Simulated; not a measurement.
## Run report: SiN$_{2}$H$_{6}$SO, geometry relaxation

- system: SiN$_{2}$H$_{6}$SO
- method: RHF/6-31G*

The input holds or restrains some coordinates. It belongs to a series of runs on one base structure; here: pulled along the bonds that form and break, towards end B.

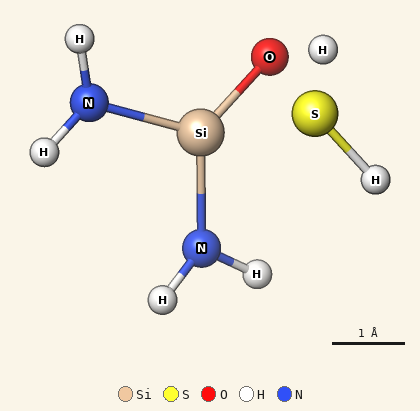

*The starting structure (ball-and-stick view, seen at a tilt).*

Bond lengths as drawn: H–N 1.00 to 1.01 Å, H–S 1.33 Å, N–Si 1.70 Å and O–Si 1.57 Å.

The input:
```yaml
crystal:
  periodic: [false, false, false]
  atoms:
    - { symbol: Si, position_ang: [-0.4339, -0.1324, -0.0637] }
    - { symbol: S, position_ang: [1.2065, 1.5064, -1.066] }
    - { symbol: O, position_ang: [-1.0653, -0.0234, -1.4977] }
    - { symbol: H, position_ang: [-0.2153, 0.8266, -1.9223] }
    - { symbol: "N", position_ang: [0.3929, -1.5409, 0.4117] }
    - { symbol: "N", position_ang: [-1.1447, 0.6097, 1.2931] }
    - { symbol: H, position_ang: [2.0, 0.572, -1.5694] }
    - { symbol: H, position_ang: [0.7174, -2.2012, -0.2727] }
    - { symbol: H, position_ang: [0.8736, -1.6263, 1.2887] }
    - { symbol: H, position_ang: [-1.5738, 1.5143, 1.185] }
    - { symbol: H, position_ang: [-0.7574, 0.4953, 2.2133] }
basis:
  gaussian: { orbitals: "6-31G*" }
hamiltonian:
  xc: hf
relax:
  f_tol: 0.15
  max_steps: 25
  restrain:
    - { distance: [3, 1], at: 1.36, k: 30.0 }
    - { distance: [0, 1], at: 3.46, k: 30.0 }
    - { distance: [3, 2], at: 2.27, k: 30.0 }
```

Command:
```bash
dft run input.yaml --threads 2 --pin off --max-ram 3072MiB --backend cpu --events-out ev --progress --plain --runs-dir out
```

The program's output:
```
The last accepted step is kept in [file] (removed where the run ends without a failure and the disk answers)
Engine: dft, x86_64-unknown-linux-gnu
Functional definition: HF
  exchange = exact_x
  correlation = 0
1006 factors; integrals over basis functions are off by at most 5.1e-4 eV
mean field evaluation 1: about -23770.2780 eV, gradient 5.0e1 eV
mean field evaluation 2: about -23770.3534 eV, gradient 5.0e1 eV
mean field evaluation 4: about -23775.2867 eV, gradient 4.4e0 eV
mean field evaluation 8: about -23775.3484 eV, gradient 3.1e-1 eV
mean field -23775.34893957 eV, -873.7279580190 hartree, gradient 1.8e-5 eV, S^2 0.000000; 0 other end points of the search recorded, 0 dependent functions left out
the calculation of the forces begins
reference -23775.34893957 eV, -873.7279580190 hartree; 29, 29 occupied and 66, 66 virtual orbitals, 1006 factors
relax step   1: F+E_penalty+E_count = -23775.34893957 eV  Δ(F+E_penalty+E_count) = +0.000e0 eV  max|allowed force component| = 2.343e0 eV/Å  E_restraint = 30.75662525 eV  max|allowed force component, restraints' pulls added| = 2.787e1 eV/Å  Δτ_max = 0.0000 Å  (37 SCF iters, accepted)
  distance H 3 - S 1 = 1.7936 Å
  distance Si 0 - S 1 = 2.5261 Å
  distance H 3 - O 2 = 1.2749 Å
these checks for a lower state are left out or cut short: starts, cluster_reference, orbital_swaps, neighbouring_geometries, increment
1006 factors; integrals over basis functions are off by at most 6.1e-4 eV
mean field evaluation 16: about -23774.7502 eV, gradient 9.9e-3 eV
mean field -23774.86606881 eV, -873.7102128457 hartree, gradient 1.8e-5 eV, S^2 0.000000; 0 other end points of the search recorded, 0 dependent functions left out
[... from here on the field's lines of each further geometry are left out, up to the last ...]
relax step   2: F+E_penalty+E_count = -23774.86606881 eV  Δ(F+E_penalty+E_count) = +4.829e-1 eV  max|allowed force component| = 2.218e0 eV/Å  E_restraint = 13.89065073 eV  max|allowed force component, restraints' pulls added| = 2.244e1 eV/Å  Δτ_max = 0.1936 Å  (41 SCF iters, accepted)
relax step   3: F+E_penalty+E_count = -23775.38782668 eV  Δ(F+E_penalty+E_count) = -5.218e-1 eV  max|allowed force component| = 3.002e0 eV/Å  E_restraint = 4.54632158 eV  max|allowed force component, restraints' pulls added| = 1.254e1 eV/Å  Δτ_max = 0.1950 Å  (34 SCF iters, accepted)
relax step   4: F+E_penalty+E_count = -23775.74325726 eV  Δ(F+E_penalty+E_count) = -3.554e-1 eV  max|allowed force component| = 1.142e0 eV/Å  E_restraint = 0.23673194 eV  max|allowed force component, restraints' pulls added| = 3.364e0 eV/Å  Δτ_max = 0.1951 Å  (34 SCF iters, accepted)
relax step   5: F+E_penalty+E_count = -23775.81644229 eV  Δ(F+E_penalty+E_count) = -7.319e-2 eV  max|allowed force component| = 8.142e-1 eV/Å  E_restraint = 0.00135259 eV  max|allowed force component, restraints' pulls added| = 7.060e-1 eV/Å  Δτ_max = 0.1948 Å  (34 SCF iters, accepted)
relax step   6: F+E_penalty+E_count = -23775.85398275 eV  Δ(F+E_penalty+E_count) = -3.754e-2 eV  max|allowed force component| = 7.097e-1 eV/Å  E_restraint = 0.00456093 eV  max|allowed force component, restraints' pulls added| = 8.665e-1 eV/Å  Δτ_max = 0.1923 Å  (33 SCF iters, accepted)
relax step   7: F+E_penalty+E_count = -23775.88734012 eV  Δ(F+E_penalty+E_count) = -3.336e-2 eV  max|allowed force component| = 4.485e-1 eV/Å  E_restraint = 0.00407769 eV  max|allowed force component, restraints' pulls added| = 4.059e-1 eV/Å  Δτ_max = 0.2000 Å  (33 SCF iters, accepted)
relax step   8: F+E_penalty+E_count = -23775.89291078 eV  Δ(F+E_penalty+E_count) = -5.571e-3 eV  max|allowed force component| = 3.784e-1 eV/Å  E_restraint = 0.00441820 eV  max|allowed force component, restraints' pulls added| = 9.217e-2 eV/Å  Δτ_max = 0.1357 Å  (34 SCF iters, accepted)
relax step   9: F+E_penalty+E_count = -23775.88782808 eV  Δ(F+E_penalty+E_count) = +5.083e-3 eV  max|allowed force component| = 5.602e-1 eV/Å  E_restraint = 0.00304226 eV  max|allowed force component, restraints' pulls added| = 3.717e-1 eV/Å  Δτ_max = 0.1952 Å  (33 SCF iters, rejected (line search))
the calculation of the forces begins
reference -23775.89512036 eV, -873.7480297927 hartree; 29, 29 occupied and 66, 66 virtual orbitals, 1006 factors
relax step  10: F+E_penalty+E_count = -23775.89512036 eV  Δ(F+E_penalty+E_count) = -2.210e-3 eV  max|allowed force component| = 4.114e-1 eV/Å  E_restraint = 0.00387227 eV  max|allowed force component, restraints' pulls added| = 6.643e-2 eV/Å  Δτ_max = 0.0966 Å  (35 SCF iters, accepted)
  distance H 3 - S 1 = 1.3445 Å
  distance Si 0 - S 1 = 3.4641 Å
  distance H 3 - O 2 = 2.2706 Å
```

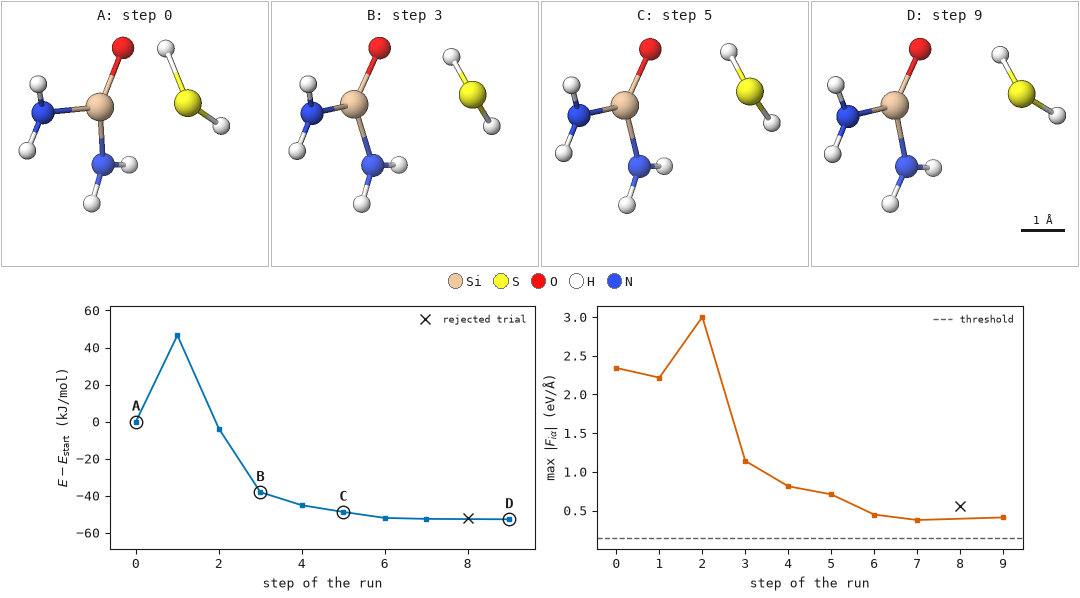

*Frames of the restrained relaxation (ball-and-stick view, seen at a tilt) above the curves, on which the letters mark them (the first geometry is step 0 here and step 1 in the log).*

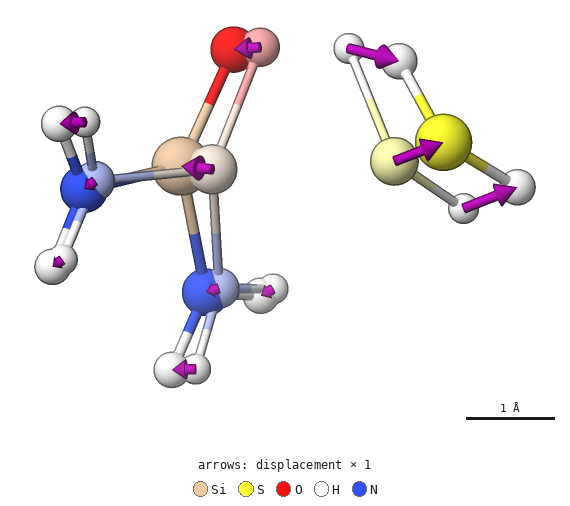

*Start (faint) and end (solid) with the displacements as pink arrows, at true length (ball-and-stick view, seen at a tilt). The two geometries are laid on each other by the best rigid fit.*

H4 moves most after the best rigid fit: 0.70 Å. Largest moves by element: H 0.70 Å, S 0.61 Å, Si 0.42 Å, O 0.32 Å, N 0.16 Å. Distances before and after: S2–H4 1.794 → 1.344 Å, Si1–O3 1.571 → 1.503 Å, Si1–N5 1.701 → 1.677 Å, N6–H10 1.007 → 0.997 Å. New bonds form: S2–H4 (1.79 → 1.34 Å). Among the angles that change: O3–Si1–N5 120.5° → 125.1°, Si1–N6–H11 121.3° → 125.5°, H4–S2–H7 91.5° → 95.0°. The energy falls by 52.7 kJ/mol in 9 geometry steps. Largest force component: 2.3 eV/Å at the start, 0.41 eV/Å at the end. The line search rejected the trial step at point 8 (counted from 0) and went back. (Atoms are counted from 1 in the order of the input.)

```
1006 factors; integrals over basis functions are off by at most 6.1e-4 eV
mean field -23775.89512036 eV, -873.7480297927 hartree, gradient 2.0e-5 eV, S^2 0.000000; 1 other end points of the search recorded, 0 dependent functions left out
the calculation of the forces begins
reference -23775.89512036 eV, -873.7480297927 hartree; 29, 29 occupied and 66, 66 virtual orbitals, 1006 factors
Total energy: -23775.89512036 eV, -873.7480297927 hartree
Atom 0 at    -0.745358    -0.367654     0.080765 Å, force    -0.041594    -0.090085     0.064768 eV/Å
Atom 1 at     1.472706     1.732873    -1.552602 Å, force    -0.254918    -0.161574    -0.289007 eV/Å
Atom 2 at    -1.274609    -0.163998    -1.311527 Å, force    -0.028459    -0.012316     0.014989 eV/Å
Atom 3 at     0.357054     1.209581    -2.090273 Å, force     0.411385     0.201759     0.181314 eV/Å
Atom 4 at     0.315639    -1.582122     0.539591 Å, force    -0.027417    -0.010108    -0.006391 eV/Å
Atom 5 at    -1.179117     0.533759     1.425487 Å, force    -0.015065     0.009716    -0.020736 eV/Å
Atom 6 at     2.293884     0.843303    -2.102182 Å, force    -0.054018     0.066431     0.034635 eV/Å
Atom 7 at     0.678205    -2.227320    -0.128200 Å, force    -0.002919    -0.002907     0.004342 eV/Å
Atom 8 at     0.675076    -1.721321     1.457708 Å, force     0.007986     0.003108     0.007817 eV/Å
Atom 9 at    -1.800883     1.309020     1.343275 Å, force     0.003750    -0.005786     0.008069 eV/Å
Atom 10 at    -0.792597     0.433979     2.337957 Å, force     0.001269     0.001763     0.000201 eV/Å
Dipole moment:     0.373752    -0.378875     0.946110 e Å
```

Trajectory as extended XYZ (Å, eV, eV/Å), 10 frames, from step=1 to step=10:
```
11
Properties=species:S:1:pos:R:3:forces:R:3 step=1 energy=-23775.34894
Si   -0.4339   -0.1324   -0.0637    1.2219   0.5533   0.6961
S     1.2065    1.5064   -1.0660   -0.1230  -0.2561   0.3849
O    -1.0653   -0.0234   -1.4977    1.3890   1.7906  -1.5680
H    -0.2153    0.8266   -1.9223   -2.3431  -2.2695   1.3119
N     0.3929   -1.5409    0.4117   -0.0977   0.1660  -0.2385
N    -1.1447    0.6097    1.2931    0.1464   0.1700  -0.3006
H     2.0000    0.5720   -1.5694    0.1903   0.0057  -0.0105
H     0.7174   -2.2012   -0.2727   -0.1181   0.2422   0.2562
H     0.8736   -1.6263    1.2887   -0.2097   0.0085  -0.2857
H    -1.5738    1.5143    1.1850    0.1191  -0.3926   0.0700
H    -0.7574    0.4953    2.2133   -0.1752  -0.0181  -0.3157
11
Properties=species:S:1:pos:R:3:forces:R:3 step=2 energy=-23774.86607
Si   -0.5542   -0.2430   -0.0085   -1.2407   0.2010  -2.2175
S     1.2622    1.6050   -1.1901   -1.7809  -1.1118  -1.2349
O    -1.1542   -0.1096   -1.4571    1.2412   0.2826   1.6189
H    -0.0606    0.9428   -1.9147    1.3444   0.5341   1.4492
N     0.3937   -1.5570    0.4182    0.0497   0.2342   0.2438
N    -1.1549    0.6106    1.3071    0.3213  -0.0517   0.0501
H     2.0047    0.5698   -1.5709    0.1874   0.1760   0.0027
H     0.7190   -2.2014   -0.2720   -0.0638   0.0408   0.0514
H     0.8748   -1.6273    1.2888    0.0202  -0.1293  -0.0254
H    -1.5723    1.5134    1.1841    0.0146  -0.2487  -0.0266
H    -0.7580    0.4967    2.2151   -0.0933   0.0729   0.0883
11
Properties=species:S:1:pos:R:3:forces:R:3 step=3 energy=-23775.38783
Si   -0.6562   -0.3302    0.0253   -1.6061   0.3177  -3.0019
S     1.2846    1.6567   -1.2811   -1.7358  -1.2529  -1.3908
O    -1.2381   -0.1950   -1.4104    0.8616  -0.2302   2.1965
H     0.0937    1.0620   -1.9133    1.9788   1.2229   1.0813
N     0.3976   -1.5571    0.4214    0.1601  -0.0124   0.4096
N    -1.1518    0.6117    1.3114    0.2545  -0.1011   0.3427
H     2.0067    0.5720   -1.5713    0.0998   0.3126   0.0634
H     0.7176   -2.2006   -0.2714   -0.0879   0.0159   0.0547
H     0.8758   -1.6274    1.2899    0.1227  -0.1449   0.0889
H    -1.5724    1.5105    1.1826   -0.0216  -0.2431  -0.0807
H    -0.7575    0.4975    2.2170   -0.0261   0.1154   0.2363
11
Properties=species:S:1:pos:R:3:forces:R:3 step=4 energy=-23775.74326
Si   -0.7862   -0.4309    0.0505    0.0064   0.6283  -1.1419
S     1.3375    1.7224   -1.3956    0.3799  -0.2752  -0.1622
O    -1.3245   -0.2804   -1.3585    0.0032  -0.2401   0.7210
H     0.2449    1.1853   -1.9112   -0.2803   0.1692  -0.1263
N     0.3988   -1.5584    0.4286   -0.3232   0.0771   0.2392
N    -1.1477    0.6080    1.3195    0.1100  -0.4747   0.1122
H     2.0129    0.5841   -1.5686    0.1136   0.3143   0.0818
H     0.7140   -2.2017   -0.2662   -0.0689  -0.0292   0.0798
H     0.8797   -1.6289    1.2951    0.0989  -0.0735   0.0920
H    -1.5752    1.5003    1.1809   -0.0679  -0.2017  -0.0889
H    -0.7542    0.5004    2.2257    0.0281   0.1057   0.1934
11
Properties=species:S:1:pos:R:3:forces:R:3 step=5 energy=-23775.81644
Si   -0.7375   -0.3836    0.0387   -0.4853  -0.3386  -0.5309
S     1.4357    1.7821   -1.5529   -0.7368  -0.3391  -0.2299
O    -1.3452   -0.2902   -1.3366    0.1770   0.1488   0.1180
H     0.2421    1.2379   -1.9175    0.8142   0.3888   0.0998
N     0.3752   -1.5625    0.4562    0.1148  -0.0123   0.0845
N    -1.1538    0.5720    1.3384    0.1025   0.2595   0.3538
H     2.0850    0.6249   -1.5969    0.0216   0.0437  -0.0590
H     0.6462   -2.2501   -0.2174   -0.0379   0.0686   0.1280
H     0.8593   -1.6373    1.3230    0.0179  -0.0386   0.0046
H    -1.6640    1.4264    1.2229    0.0509  -0.2633   0.0015
H    -0.7431    0.4805    2.2421   -0.0389   0.0824   0.0295
11
Properties=species:S:1:pos:R:3:forces:R:3 step=6 energy=-23775.85398
Si   -0.7488   -0.3887    0.0704   -0.0913   0.1183  -0.5222
S     1.4177    1.7846   -1.5458   -0.4337  -0.7097  -0.5166
O    -1.2757   -0.2184   -1.3327    0.0056  -0.0732   0.3155
H     0.2969    1.2508   -2.1015    0.6988   0.4163   0.3794
N     0.3582   -1.5742    0.4963   -0.0426  -0.0127   0.1361
N    -1.1753    0.5503    1.3894    0.1267  -0.0901   0.1620
H     2.1451    0.6778   -1.7564   -0.1484   0.3904   0.0586
H     0.6514   -2.2446   -0.1826   -0.0021   0.0164   0.0716
H     0.8078   -1.6765    1.3802   -0.0347  -0.0166  -0.0471
H    -1.6865    1.4003    1.2800   -0.0358  -0.0840  -0.0234
H    -0.7907    0.4388    2.3027   -0.0426   0.0448  -0.0140
11
Properties=species:S:1:pos:R:3:forces:R:3 step=7 energy=-23775.88734
Si   -0.7312   -0.3612    0.0585   -0.0007  -0.1707   0.4485
S     1.4728    1.7567   -1.5692   -0.2991  -0.1505  -0.2259
O    -1.2636   -0.1711   -1.3322   -0.0565   0.0156  -0.0927
H     0.3234    1.2743   -2.0713    0.3981   0.1976   0.1528
N     0.3289   -1.5791    0.5252   -0.0027   0.0443  -0.1523
N    -1.1700    0.5348    1.4103   -0.1393   0.1234  -0.2399
H     2.1947    0.7085   -1.9477    0.0121   0.0498  -0.0128
H     0.6884   -2.2244   -0.1454   -0.0215   0.0130   0.0180
H     0.7246   -1.6997    1.4308   -0.0364   0.0336   0.0377
H    -1.8028    1.3057    1.3248    0.1370  -0.1382   0.0437
H    -0.7652    0.4557    2.3162    0.0090  -0.0179   0.0228
11
Properties=species:S:1:pos:R:3:forces:R:3 step=8 energy=-23775.89291
Si   -0.7453   -0.3550    0.0753   -0.1184  -0.0962   0.0763
S     1.4739    1.7352   -1.5738   -0.3741  -0.0618  -0.2017
O    -1.2924   -0.1583   -1.3115    0.0155   0.0075   0.0257
H     0.3569    1.1934   -2.0886    0.3784   0.2261   0.1610
N     0.3317   -1.5592    0.5210   -0.0038  -0.0149   0.0103
N    -1.1816    0.5324    1.4286   -0.0200   0.0179  -0.0576
H     2.2731    0.7841   -2.0288    0.0922  -0.0608  -0.0425
H     0.6927   -2.1996   -0.1519    0.0030  -0.0202   0.0041
H     0.6899   -1.7060    1.4386    0.0129   0.0053  -0.0079
H    -1.8073    1.3054    1.3526    0.0067  -0.0136   0.0197
H    -0.7915    0.4278    2.3386    0.0077   0.0107   0.0127
11
Properties=species:S:1:pos:R:3:forces:R:3 step=9 energy=-23775.88783 accepted=F
Si   -0.7434   -0.3681    0.0868   -0.0741  -0.1166   0.0026
S     1.4766    1.7275   -1.5463    0.0269  -0.4698  -0.5602
O    -1.2692   -0.1623   -1.3072   -0.0048  -0.0017   0.0558
H     0.3658    1.1999   -2.0936    0.4453   0.2189   0.2032
N     0.3093   -1.5868    0.5510   -0.0152  -0.0318   0.0530
N    -1.1801    0.5323    1.4306   -0.0143   0.0235  -0.0030
H     2.3261    0.8961   -2.1796   -0.3717   0.3628   0.2855
H     0.6749   -2.2343   -0.1130   -0.0005   0.0031   0.0094
H     0.6452   -1.7373    1.4773    0.0062   0.0055  -0.0481
H    -1.8030    1.3065    1.3477    0.0013  -0.0023   0.0119
H    -0.8022    0.4265    2.3462    0.0009   0.0082  -0.0101
11
Properties=species:S:1:pos:R:3:forces:R:3 step=10 energy=-23775.89512
Si   -0.7454   -0.3677    0.0808   -0.0416  -0.0901   0.0648
S     1.4727    1.7329   -1.5526   -0.2549  -0.1616  -0.2890
O    -1.2746   -0.1640   -1.3115   -0.0285  -0.0123   0.0150
H     0.3571    1.2096   -2.0903    0.4114   0.2018   0.1813
N     0.3156   -1.5821    0.5396   -0.0274  -0.0101  -0.0064
N    -1.1791    0.5338    1.4255   -0.0151   0.0097  -0.0207
H     2.2939    0.8433   -2.1022   -0.0540   0.0664   0.0346
H     0.6782   -2.2273   -0.1282   -0.0029  -0.0029   0.0043
H     0.6751   -1.7213    1.4577    0.0080   0.0031   0.0078
H    -1.8009    1.3090    1.3433    0.0037  -0.0058   0.0081
H    -0.7926    0.4340    2.3380    0.0013   0.0018   0.0002
```

Key numbers:

| quantity | value |
| --- | --- |
| outcome | converged under the restraints of the input |
| total energy | −23775.8951 eV |
| mean-field energy | −23775.8951 eV |
| largest force (length of the vector) at the end, held atoms and coordinates included | 0.493 eV/Å |
| hardware | 2 threads of AMD EPYC (Zen 3), 16 GiB of memory available, shared host |
| wall time | 15 s (CPU time 28 s) |
| peak memory | 0.2 GiB |
